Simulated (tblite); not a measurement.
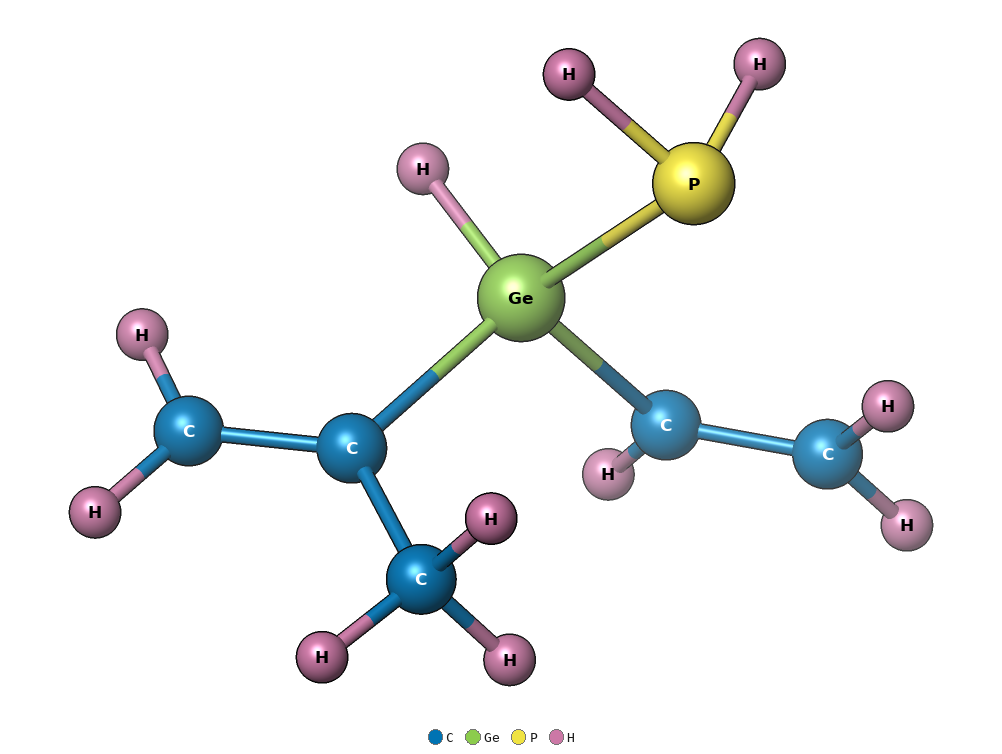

Distant atoms are faded towards the background colour. Computed geometry: GFN2-xTB optimisation. A GFN2-xTB frequency run at this geometry shows a minimum.

> Which symmetry elements does this geometry have?

It has no symmetry element but the identity, so the point group is C1. The group has 1 operation. The geometry is chiral, and symmetry allows a dipole moment.

Timing: the GFN2-xTB harmonic vibrations run behind this (18 atoms in its input) needed 0.74 s of wall time on one thread of Arm Neoverse V1, with a peak memory of 0.18 GiB. The host was shared with other jobs.
